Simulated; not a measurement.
# What Te2As (built on the sites of a database entry of BiO2) distorts into

Which phase does Te2As (built on the sites of a database entry of BiO2) fall into along its unstable mode, and how much energy does it gain?

Method: DFT LDA, scalar-relativistic, plane waves, PAW.

The structure was built from a prototype and need not be the compound's stable phase.

### Step 1. The structure

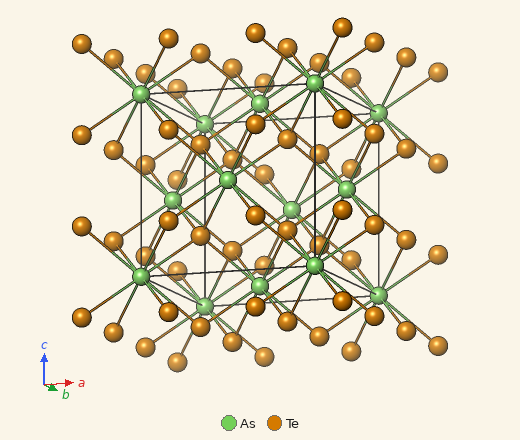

The cell as given, from a free direction (arsenic green, tellurium orange). This picture shows the conventional cell, with its axes. Some periodic images of atoms are drawn too.

### Step 2. The dispersion

The cell comes from relaxations at this level that are not shown. Stability and thermal properties need the whole zone. Linear response on a 2×2×2 q mesh gives force constants as far as a supercell of that size would.

File input.yaml:

```yaml
crystal:
  lattice:
    - [0.0, 3.4682328996, 3.4682328996]
    - [3.4682328996, 0.0, 3.4682328996]
    - [3.4682328996, 3.4682328996, 0.0]
  atoms:
    - { symbol: As, position: [0.0, 0.0, 0.0] }
    - { symbol: Te, position: [0.75, 0.75, 0.75] }
    - { symbol: Te, position: [0.25, 0.25, 0.25] }
kpoints:
  mp_grid: { grid: [10, 10, 10] }
hamiltonian:
  xc: lda
scf:
  occupations: { method: methfessel_paxton, width: 0.15 }
output:
  eigenvalues: true
phonons:
  method: dfpt
  qmesh: [2, 2, 2]
  temperatures: { t_max: 1000, t_step: 50 }
  qpath:
    path:
      - [[0.0, 0.0, 0.0], [0.5, 0.0, 0.5], [0.625, 0.25, 0.625]]
      - [[0.375, 0.375, 0.75], [0.0, 0.0, 0.0], [0.5, 0.5, 0.5], [0.5, 0.25, 0.75], [0.5, 0.0, 0.5]]
    npoints: 10
```

Launch:

```console
$ dft run input.yaml --threads 8 --pin off --max-ram 14336MiB --backend cpu --events-out ev --progress --plain --runs-dir out
```

Numbers of over 12 decimals in the logs are rounded to 6 here.

Output:

```text
Engine: dft, aarch64-unknown-linux-gnu
Pseudopotentials: kind: paw
Pseudopotential: As, paw, valence charge 15, recommended cutoff 420 eV (normal), As.paw
Pseudopotential: Te, paw, valence charge 16, recommended cutoff 420 eV (normal), Te.paw
Functional definition: SPW92
  exchange = slater_x
  correlation = pw_c
Crystal: 3 atoms, lattice volume = 83.436 Å³
Basis set: ecut = 420 eV, 1639 PW (Γ), exchange–correlation on 72×72×72 points (8 copies of the dense FFT grid, shifted against one another)
Bands: 29, of which v1, the nominal top of the filled ones, is band 24 counted from 1 (23 counted from 0)
Symmetry: 48 space group operations
k-points: 47 of 1000
Non-local potential: As, projectors of the file, l = 0: 2, l = 1: 2, l = 2: 3, l = 3: 1
Non-local potential: Te, projectors of the file, l = 0: 2, l = 1: 2, l = 2: 2, l = 3: 2
PAW form: soft (Blöchl's): semilocal exchange-correlation on the pseudo side does not see the compensation charge
PAW frozen core: As, regenerated for the run's functional, and the local potential with it (the file was generated under x = pbe(κ = 0.804, μ = 0.219515), c = pbe(β = 0.066725))
PAW frozen core: Te, regenerated for the run's functional, and the local potential with it (the file was generated under x = pbe(κ = 0.804, μ = 0.219515), c = pbe(β = 0.066725))
PAW one-centre angular grid: As, 590 points (default); XC on 64 Gauss nodes
PAW one-centre angular grid: Te, 590 points (default); XC on 64 Gauss nodes
Initial density: superposition of atomic densities (neutral atoms: chi_scale 0, normalization atom), corrected by the library's trained network
Initial wavefunctions: pseudopotential atomic-orbital guess
Functional: x = slater, c = lda
SCF iter   1: F=—  HF=-18427.063825 eV  |F-HF|=—  |Δ(HF+E_count)|=         —  Δρ=6.42e-3  dr2=5.28e-2  ethr=1.77e-3  ⟨swp⟩=6.6  Hψ=5883  notcnv=0
preconditioner: auto → LDOS  [metal: Δε(μ)=0.044 eV  Ē_g=9.076 eV  σ=0.150 eV  W_gap=0.24  n_scr=14 (ndim 8)  ℏωp=16.8 eV  f_vac=0.052  D(μ)=2.75/eV (n_scr^D=14)  β→1.0]
SCF iter   2: F=—  HF=-18427.047265 eV  |F-HF|=—  |Δ(HF+E_count)|=   1.66e-2  S|Δr|=    0.00e0  Δρ=9.47e-4  dr2=8.55e-4  ethr=1.12e-4  ⟨swp⟩=1.4  Hψ=1757  notcnv=0  defer=1
SCF iter   3: F=—  HF=-18427.047219 eV  |F-HF|=—  |Δ(HF+E_count)|=   4.58e-5  S|Δr|=    0.00e0  Δρ=4.48e-4  dr2=2.21e-4  ethr=1.82e-6  ⟨swp⟩=3.0  Hψ=2878  notcnv=0  defer=1
SCF iter   4: F=—  HF=-18427.046860 eV  |F-HF|=—  |Δ(HF+E_count)|=   3.59e-4  S|Δr|=    0.00e0  Δρ=1.40e-4  dr2=1.25e-5  ethr=4.70e-7  ⟨swp⟩=2.0  Hψ=1964  notcnv=0  defer=1
SCF iter   5: F=—  HF=-18427.046859 eV  |F-HF|=—  |Δ(HF+E_count)|=   1.14e-6  S|Δr|=    0.00e0  Δρ=1.84e-5  dr2=3.72e-7  ethr=2.66e-8  ⟨swp⟩=2.0  Hψ=1958  notcnv=0  defer=1
SCF iter   6: F=—  HF=-18427.046859 eV  |F-HF|=—  |Δ(HF+E_count)|=   5.00e-9  S|Δr|=    0.00e0  Δρ=3.49e-6  dr2=1.09e-8  ethr=7.91e-10  ⟨swp⟩=2.3  Hψ=2420  notcnv=0  defer=1
SCF iter   7: F=—  HF=-18427.046859 eV  |F-HF|=—  |Δ(HF+E_count)|=   1.79e-9  S|Δr|=    0.00e0  Δρ=7.88e-7  dr2=4.13e-10  ethr=2.31e-11  ⟨swp⟩=2.0  Hψ=2438  notcnv=0  defer=1
SCF iter   8: F=—  HF=-18427.046859 eV  |F-HF|=—  |Δ(HF+E_count)|=  2.84e-10  S|Δr|=    0.00e0  Δρ=1.61e-7  dr2=1.51e-11  ethr=1.00e-12  ⟨swp⟩=2.0  Hψ=2439  notcnv=0  defer=1
SCF iter   9: F=-18427.046859 eV  HF=-18427.046859 eV  |F-HF|=3.64e-12  |Δ(HF+E_count)|=    0.00e0  S|Δr|=    0.00e0  Δρ=2.30e-8  dr2=3.15e-13  ethr=1.00e-12  ⟨swp⟩=9.4  Hψ=6391  notcnv=0
SCF 1 converged in 9 iterations: F = -18427.046859 eV  dr2 = 3.15e-13
  greatest PAW one-centre occupation: 0.999 electrons in one spin orbital (limit 2), on the As atom at site 0 (counted from 0), in its partial waves of l = 2
phonons: the bands overlap, so this run is a metal and interpolates without the dipole-dipole term. If the crystal is really an insulator or semiconductor, its LO-TO splitting is missing
NSCF: frozen V_eff on 47 k-points
WARN: eigensolver did not converge in 2 slots of this pass, the one above among them; of largest residual over every band (k=29): 1 band(s) unlocked (lowest unlocked band 28, counted from 0; max residual 3.27e-4 eV among the unlocked bands, 3.27e-4 eV over every band); of lowest unlocked band (k=26): band 28
NSCF: frozen V_eff on 102 k-points
DFPT response loops at q = (0, 0, 0) (fractional): preconditioner auto → Kerker (q_TF=auto, 2.479 Å⁻¹) (partly filled bands, converged f_vac=0.054); β = 1.00, the filter's whole step (`scf.mixing.beta` (0.50) is not read by the response loops under this deck's `scf.mixing.preconditioner`; to damp them name `kerker` or `kerker_dos`, under which they read `scf.mixing.beta`, and type it under 1.00, their step now; both keys bind the ground state too); Broyden in place of MSR1
NSCF: frozen V_eff on 564 k-points
DFPT response loops at q = (0, 0, -0.5) (fractional): mixed as the last ones told, above
NSCF: frozen V_eff on 342 k-points
DFPT response loops at q = (0, -0.5, -0.5) (fractional): mixed as the last ones told, above
SCF converged after 9 iterations
Stability not checked: this state was not tested for a lower state beside it, because cold or Methfessel-Paxton smearing, or corrected tetrahedra, fill the levels in a way that the test cannot read (fill_not_monotonic; see scf.lower_state_search)
Free energy (F): -18427.046859 eV
Harris-Foulkes:  -18427.046859 eV  (|F-HF|=3.64e-12)
Internal energy: -18427.042062 eV  (E = F + TS)
E sigma→0 (E₀):  -18427.045659 eV
Entropy (-TS):   -0.004797 eV (-1.599 meV/atom)
Fermi energy:    10.090676 eV
--- Per-component energies (eV) ---
  E_band       = -739.556710
  E_kinetic    = 466.670018
  E_local      = -4168.072016  (includes V_loc(G=0)·N_el)
  E_nonlocal   = -1275.892505
  E_hartree    = 2530.953377
  E_xc         = -327.378373
  E_vxc        = -289.985062  (∫ρ·V_xc dr)
  E_paw        = -10771.204823  (= ΣΔE_a)
  E_vpaw       = -534.183626  (= ΣTr[D̂ρ^β])
  E_aug_tail   = -0.000290  (compensation charges beyond the density's cutoff)
  E_ewald      = -4885.550002
  E_core_change = 3.432552  (= ΣΔE_core)
  E_smearing   = -0.004797  (= −TS)
  E_closure    = -0.000000  (closes the sum)
  Σ components = -18427.046859   (vs F -18427.046859, Δ=0.00e0)
--- Band table (eV; the first three rows and the last of 47) ---
  k-point 0: bands = [... 20 lower, 6.5760, 6.9472, 6.9472, 6.9472, 11.0469, 11.0469, 11.0469, 14.3117, ... 1 higher]
  k-point 1: bands = [... 20 lower, 6.3321, 7.1930, 7.1930, 7.8311, 10.9414, 10.9626, 10.9626, 14.6932, ... 1 higher]
  k-point 2: bands = [... 20 lower, 6.0765, 7.4542, 7.4542, 8.9371, 10.9034, 10.9272, 10.9272, 15.6255, ... 1 higher]
  k-point 46: bands = [... 20 lower, 7.2361, 7.3652, 10.6870, 10.8355, 11.2878, 11.8783, 12.0797, 15.8743, ... 1 higher]
--- Phonons (Γ-DFPT): 2 representative perturbations + reference (Σ response iterations 6) ---
  ASR residual: 4.795e-5 → 0.000e0 eV/Å²; symmetrization residual: 6.995e-7 eV/Å²
  ASR residual per site (eV/Å²): 4.79e-5 2.18e-5 2.18e-5
  Γ frequencies (cm⁻¹): 0.00 0.00 0.00 50.11 50.11 50.11 84.47 84.47 84.47
--- Phonons (arbitrary-q DFPT): 3 irreducible q on the 2×2×2 mesh ---
  q = [0.0000, 0.0000, 0.0000] (star 1, of the zone-centre solve; hermiticity 7.74e-7, symmetrization 2.30e-11): -0.00 0.00 0.00 50.11 50.11 50.11 84.47 84.47 84.47
  q = [0.0000, 0.0000, -0.5000] (star 4, 2 solved perturbations on 282 of 1000 k-point pairs; hermiticity 8.95e-6, symmetrization 3.28e-11): -51.25 -38.26 -38.26 25.66 25.66 49.34 49.34 75.05 91.95
  q = [0.0000, -0.5000, -0.5000] (star 3, 4 solved perturbations in 546 linear systems a pass and spin channel, the states on 171 of 1000 k-point pairs; hermiticity 3.12e-6, symmetrization 2.81e-12): -72.46 -61.19 -61.19 43.50 43.50 62.92 86.98 86.98 108.26
  sum rule: each row above includes the acoustic sum rule's correction from the zone centre's row sums; it moved no ω² by more than (0.42 cm⁻¹)²
  mesh force constants: q→R imaginary residual 1.12e-16; ASR residual 4.795e-5 → 0.000e0 eV/Å²; symmetrization residual 2.220e-15 eV/Å²
  interpolated dispersion: 62 rows × 9 modes
  density of states and harmonic sums: on the 16×16×16 q-mesh, interpolated from the force constants of a 2×2×2 supercell (no non-analytic term)
  largest difference from the sums on the solved wave vectors: F 1.44e-2 eV, S 4.14e-5 and C_V 1.54e-5 eV/K
  zero-point energy: 0.021617 eV/cell   skipped modes (ω ≤ 0): 431, of them read as no rigid motion or as one in doubt: 428 (3.178e0 modes/cell left out, lowest -72.46 cm⁻¹)   left out of the sums: 3.53e-1 of the cell's modes: C_V's classical limit lies that fraction below 3 k_B per atom; for a crystal, a wire or a layer, F and S can be off by more, and a phonons.interpolated_qmesh denser along its periods is the remedy for the sampling
```

Elapsed: 52 s, on 8 threads of Arm Neoverse V1, shared host; peak memory 1.8 GiB.

This step gave:

- volume per atom: 27.81 Å³
- gap on the k-mesh: 0 eV
- sum-rule residual before enforcement: 4.79e-5 eV/Å²
- lowest frequency on the path: -72.46 cm⁻¹
- point group: m-3m
- highest frequency on the path or at a solved wavevector: 108.3 cm⁻¹
- highest optical mode at the zone centre (no LO-TO term): 84.47 cm⁻¹
- lowest optical zone-centre mode: 50.11 cm⁻¹
- lowest mode on the q mesh (acoustic modes at Γ apart): -72.46 cm⁻¹

Frequencies (cm⁻¹) solved at each irreducible wavevector; negative means imaginary. Frequencies by wavevector, by row:

| q in reciprocal lattice units | star | mode 1 | mode 2 | mode 3 | mode 4 | mode 5 | mode 6 | mode 7 | mode 8 | mode 9 |
| --- | --- | --- | --- | --- | --- | --- | --- | --- | --- | --- |
| 0 0 0 | 1 | 0 | 0 | 0 | 50.1 | 50.1 | 50.1 | 84.5 | 84.5 | 84.5 |
| 0 0 -0.5 | 4 | -51.2 | -38.3 | -38.3 | 25.7 | 25.7 | 49.3 | 49.3 | 75 | 92 |
| 0 -0.5 -0.5 | 3 | -72.5 | -61.2 | -61.2 | 43.5 | 43.5 | 62.9 | 87 | 87 | 108.3 |

Interpolated from a 2×2×2 q mesh. The phonon branches at the labelled points (cm⁻¹):

```
    point  branch 1  branch 2  branch 3  branch 4  branch 5  branch 6  branch 7  branch 8  branch 9
        Γ         0         0         0        50        50        50        84        84        84
        X       -72       -61       -61        44        44        63        87        87       108
        U       -62       -55       -53        16        27        61        78        88       101
jump to K       -62       -55       -53        16        27        61        78        88       101
        Γ         0         0         0        50        50        50        84        84        84
        L       -51       -38       -38        26        26        49        49        75        92
        W       -61       -47       -46       -27       -27        71        71        94        98
        X       -72       -61       -61        44        44        63        87        87       108
```

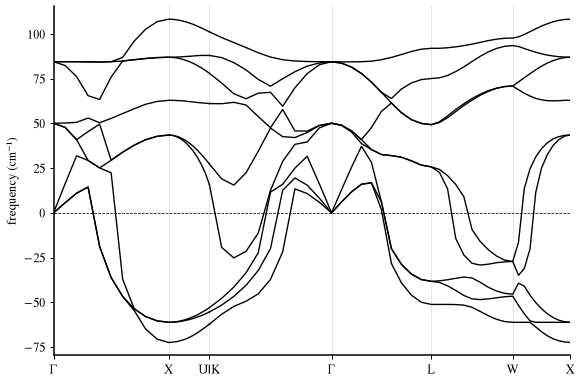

Phonon branches along the path.

Symmetry leaves 3 wavevectors to solve. The lowest mode among them, the acoustic zeros apart, lies at q = (0, -0.5, -0.5) and is imaginary, 72.5i cm⁻¹, so the energy falls along it.

### Step 3. The mode frozen in, largest atomic shift 0 Å

The mode followed lies at q = (0, -0.5, -0.5) with frequency 61.2i cm⁻¹ and is 2-fold degenerate, one of the unstable modes though not the softest. At small amplitude the distorted cell has space group no. 11 by a symmetry search on the positions. The undistorted cell that holds it gives the zero of energy on the same k mesh.

System of this step: Te2As (built on the sites of a database entry of BiO2). It takes space group Fm-3m (No. 225, cubic). Conventional cell: a = 6.936 Å, b = 6.936 Å, c = 6.936 Å, α = 90.00°, β = 90.00°, γ = 90.00°. Nearest to As lie 8 Te at 3.00 Å. Te has 4 As at 3.00 Å nearest. Farther neighbours and most contacts between anions are not listed.

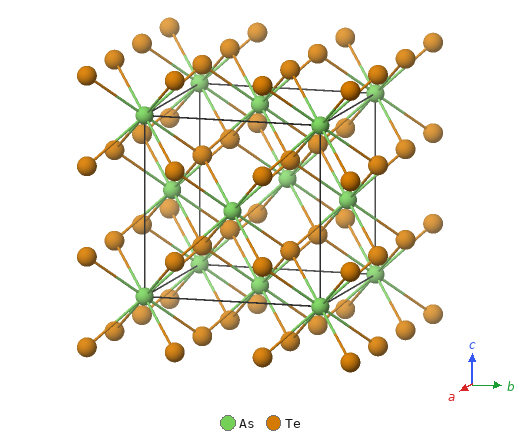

The cell of this step (arsenic green, tellurium orange). Some periodic images of atoms are drawn too.

File input.yaml:

```yaml
crystal:
  lattice:
    - [0.0, -3.4682328996, -3.4682328996]
    - [0.0, 3.4682328996, -3.4682328996]
    - [6.9364657992, 0.0, 0.0]
  atoms:
    - { symbol: As, position: [0.5, 0.5, 0.5] }
    - { symbol: As, position: [0.0, 0.0, 0.0] }
    - { symbol: Te, position: [0.0, 0.5, 0.25] }
    - { symbol: Te, position: [0.5, 0.0, 0.75] }
    - { symbol: Te, position: [0.0, 0.5, 0.75] }
    - { symbol: Te, position: [0.5, 0.0, 0.25] }
kpoints:
  mp_grid: { grid: [6, 6, 4] }
hamiltonian:
  xc: lda
scf:
  occupations: { method: methfessel_paxton, width: 0.15 }
output:
  forces: true
  stress: true
  eigenvalues: true
```

Output:

```text
[...]
Crystal: 6 atoms, lattice volume = 166.872 Å³
Basis set: ecut = 420 eV, 3299 PW (Γ)
Bands: 57, of which v1, the nominal top of the filled ones, is band 47 counted from 1 (46 counted from 0)
Symmetry: 32 space group operations
[...]
k-points: 30 of 144
[...]
k-point 0: bands = [... 43 lower, 6.9499, 6.9499, 10.1451, 10.5849, 10.5849, 11.0447, 11.0482, 11.0482, ... 6 higher]
  k-point 1: bands = [... 43 lower, 7.8804, 7.8804, 9.8188, 9.9801, 9.9801, 10.1560, 10.5455, 11.3598, ... 6 higher]
  k-point 2: bands = [... 43 lower, 8.6727, 8.9552, 8.9552, 8.9552, 8.9552, 9.4780, 9.4780, 12.0743, ... 6 higher]
  k-point 29: bands = [... 43 lower, 7.4789, 10.5325, 10.5325, 10.8911, 10.8911, 11.2262, 11.2262, 12.0024, ... 6 higher]
[key lines of the parts left out:]
SCF converged after 6 iterations
Free energy (F): -36854.144545 eV
Fermi energy:    10.061488 eV
P = ⅓ Tr σ = -0.1157 GPa (-1.157 kbar)
```

Elapsed: 2.1 s, on 8 threads; peak memory 0.73 GiB; 15 s of CPU time.

Numbers from this step:

```
pressure                         : -0.1157 GPa
energy from the undistorted cell : 0 meV/atom
```

The run ends at a pressure of -0.12 GPa.

### Step 4. The mode frozen in, largest atomic shift 0.6 Å

The atoms are moved along the unstable eigenvector, the largest shift by 0.6 Å, with the cell fixed.

input.yaml, the sections that differ from step 3:

```yaml
crystal:
  lattice:
    - [0.0, -3.4682328996, -3.4682328996]
    - [0.0, 3.4682328996, -3.4682328996]
    - [6.9364657992, 0.0, 0.0]
  atoms:
    - { symbol: As, position: [0.599759082, 0.5707983861, 0.5] }
    - { symbol: As, position: [-0.099759082, -0.0707983861, 0.0] }
    - { symbol: Te, position: [0.0169937408, 0.4879396502, 0.25] }
    - { symbol: Te, position: [0.4830062592, 0.0120603498, 0.75] }
    - { symbol: Te, position: [0.0169937408, 0.4879396502, 0.75] }
    - { symbol: Te, position: [0.4830062592, 0.0120603498, 0.25] }
# kpoints, hamiltonian, scf, output: as in step 3
```

Output:

```text
[...]
Crystal: 6 atoms, lattice volume = 166.872 Å³
Basis set: ecut = 420 eV, 3299 PW (Γ)
Bands: 57, of which v1, the nominal top of the filled ones, is band 47 counted from 1 (46 counted from 0)
Symmetry: 4 space group operations
[...]
k-points: 60 of 144
[...]
k-point 0: bands = [... 43 lower, 7.2185, 7.5673, 10.2970, 10.4980, 10.6629, 11.1700, 11.2558, 11.2986, ... 6 higher]
  k-point 1: bands = [... 43 lower, 7.8834, 8.1524, 9.9723, 10.1836, 10.3110, 10.3822, 10.5104, 10.9738, ... 6 higher]
  k-point 2: bands = [... 43 lower, 8.0709, 9.1237, 9.1237, 9.2768, 9.2768, 10.2861, 10.2861, 11.1357, ... 6 higher]
  k-point 59: bands = [... 43 lower, 7.7128, 10.3736, 10.3736, 10.4486, 10.4486, 11.1706, 11.1706, 12.3663, ... 6 higher]
[key lines of the parts left out:]
SCF converged after 7 iterations
Free energy (F): -36854.303392 eV
Fermi energy:    9.907428 eV
P = ⅓ Tr σ = 1.8803 GPa (18.803 kbar)
```

Wall time 5 s (8 threads); peak memory 0.84 GiB.

Numbers from this step:

```
pressure                         : 1.880 GPa
energy from the undistorted cell : -26.82 meV/atom
```

The energy, extrapolated to zero smearing, is -26.82 meV/atom against the undistorted cell.

The run ends at a pressure of 1.88 GPa, with forces up to 0.20 eV/Å.

### Step 5. Energy along the mode, all amplitudes (two of the runs are shown above)

An imaginary frequency means negative curvature, so the energy should fall and then rise again as anharmonic terms take over.

Numbers from this step:

```yaml
depth_at_the_lowest_point_sampled: 26.82 meV/atom
largest_atomic_shift_at_that_point: 0.6 Å
```

Energy from the parent against largest atomic shift:

| largest atomic shift (Å) | energy from the parent (meV/atom) |
| --- | --- |
| 0.000 | 0 |
| 0.040 | -0.254 |
| 0.080 | -1.02 |
| 0.140 | -3.15 |
| 0.220 | -7.40 |
| 0.320 | -14.3 |
| 0.450 | -23.3 |
| 0.600 | -26.8 |

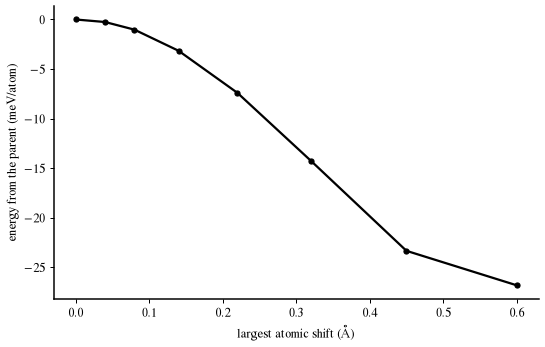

Energy from the parent against largest atomic shift.

Displacement at unit largest shift by atom:

| atom | x (Å) | y (Å) | z (Å) | size |
| --- | --- | --- | --- | --- |
| As1 | 0.00 | -0.17 | -0.99 | 1.00 |
| As2 | 0.00 | 0.17 | 0.99 | 1.00 |
| Te3 | 0.00 | -0.17 | -0.03 | 0.17 |
| Te4 | 0.00 | 0.17 | 0.03 | 0.17 |
| Te5 | 0.00 | -0.17 | -0.03 | 0.17 |
| Te6 | 0.00 | 0.17 | 0.03 | 0.17 |

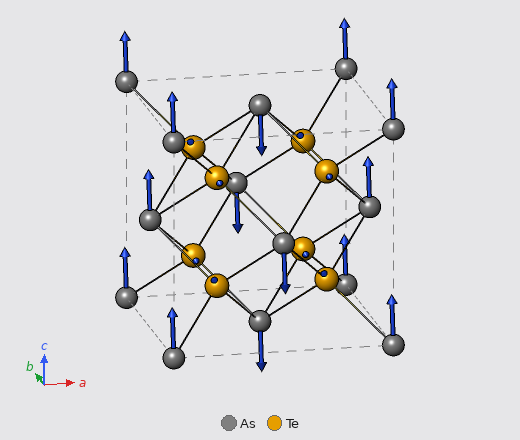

Displacement at unit largest shift as arrows, the longest 1.00 Å. Some periodic images of atoms are drawn too.

The lowest of the steps tried is the last one, at 0.6 Å, 26.8 meV/atom below the parent; the bottom of the well need not coincide with a step.

[end of part 1 of 3]

[Logs are printed without paths, hosts, clocks, repeated set-up lines and the standing remarks that a program may print on its own settings, such as how far it seeks lower states.]

[Hosts, paths, dates, database ids (printed as entryN), source tags and the programs' standing remarks are cut or masked in the printed files.]
